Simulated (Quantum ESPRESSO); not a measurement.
# Voltage at the next charge: Al(111), 4 layers, one monolayer of Na on fcc sites against an electrode

Method. Quantum ESPRESSO 7.5, PBE, GBRV ultrasoft; ESM with bc3, a metal electrode 4.77 Å above the top atoms; cell area 7.102 Å²; ions fixed. V is the potential energy of an electron at the electrode over the slab's Fermi level, divided by e, so that it equals the work function at zero charge; positive charge removes electrons.

| charge (e a cell) | V (V) |
| --- | --- |
| 0 | 3.448 |
| 0.0107 | 4.151 |
| 0.0213 | 4.873 |

To predict: What is V at a charge of 0.0426 e, and what capacitance do the rows imply?

**Fit.** The last two rows give dV/dq = (4.873 − 4.151)/(0.0213 − 0.0107) = 68.1 V/e, so C = 1602/(7.102 × 68.1) = 3.31 µF/cm², an effective gap of 8.854/3.31 = 2.67 Å. At constant C, V = 4.873 + 68.1 × 0.0213 = 6.32 V.

What the calculation gave: V = 6.393 V; the estimate misses by −0.07 V, 4.5 % of the step. Over the three intervals C goes 3.43, 3.31 and 3.16 µF/cm²: it falls as electrons leave, the surface charge drawing back towards the atoms.

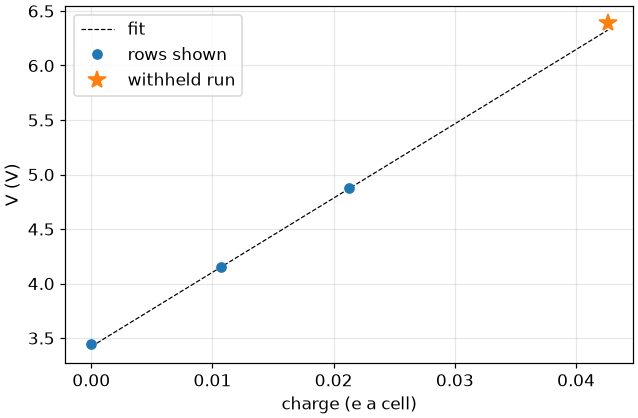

The rows shown, the fit and the withheld run.

Caveats: Vacuum fills the gap; a dielectric or electrolyte would change C. The slab is thin.

Wall times in the study that this comes from, which may hold more runs than are used here (Quantum ESPRESSO's pw.x, SCF, PBE, NaAl4, 5 atoms, k-mesh 12×12×1, cutoff 40 Ry): 4 runs, 50 to 63 s each, on 2 MPI ranks of Intel Xeon Platinum 8375C at 2.90GHz (Ice Lake), shared host.
